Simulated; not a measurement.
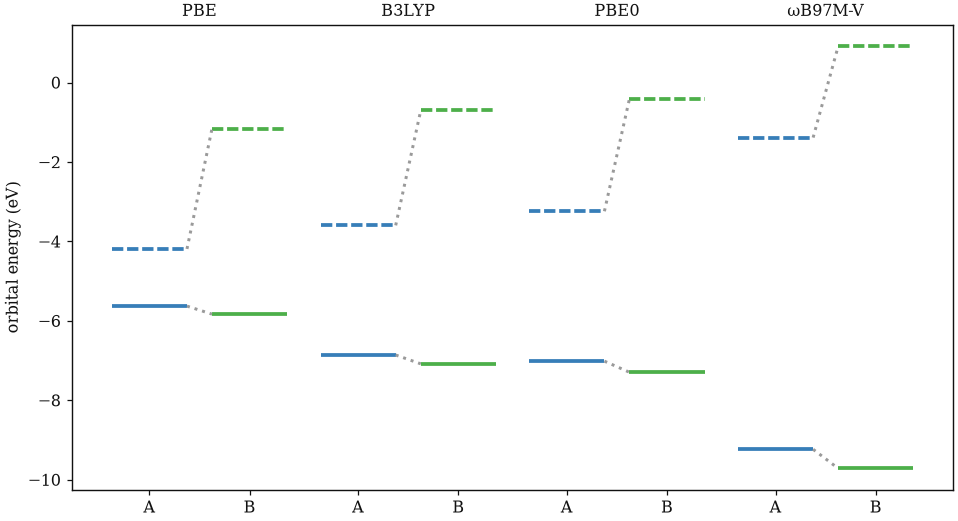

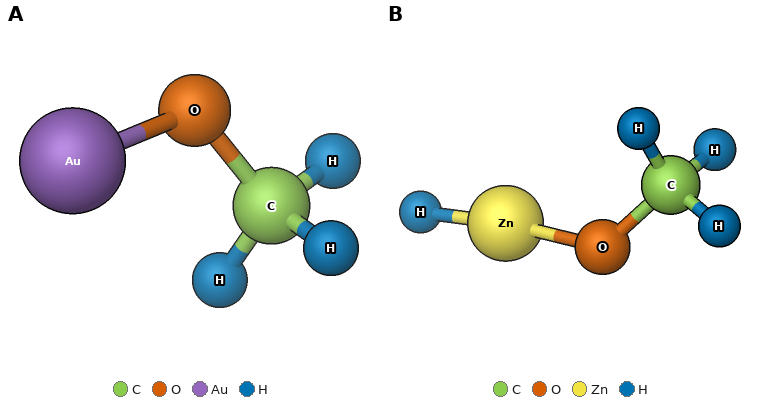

One change: A, CH₃AuO (SMILES C[O][Au]), becomes B, CH₄OZn (SMILES C[O][ZnH]). Au on O is replaced by ZnH. HOMO (solid) and LUMO (dashed) computed in def2-TZVPP at PBE0-D4/def2-TZVP geometries, both minima by their frequencies, gas phase. Empty levels above zero depend strongly on the basis.

Q: What does the change do to HOMO and LUMO?

A: PBE: the HOMO falls by 0.20 eV, the LUMO rises by 3.03 eV, and the separation goes from 1.44 to 4.67 eV. B3LYP: the HOMO falls by 0.22 eV, the LUMO rises by 2.89 eV, and the separation goes from 3.26 to 6.38 eV. PBE0: the HOMO falls by 0.28 eV, the LUMO rises by 2.83 eV, and the separation goes from 3.77 to 6.89 eV. ωB97M-V: the HOMO falls by 0.48 eV, the LUMO rises by 2.30 eV, and the separation goes from 7.85 to 10.63 eV.

Q: Do the functionals agree on the effect?

A: They agree on the direction for both levels; the HOMO shift lies between −0.48 and −0.20 eV and the LUMO shift between 2.30 and 3.03 eV, while the separations themselves differ by up to 6.4 eV between functionals.

Known limits of this run: core potentials past krypton; spin-orbit coupling is left out, and with Au it can shift these values.
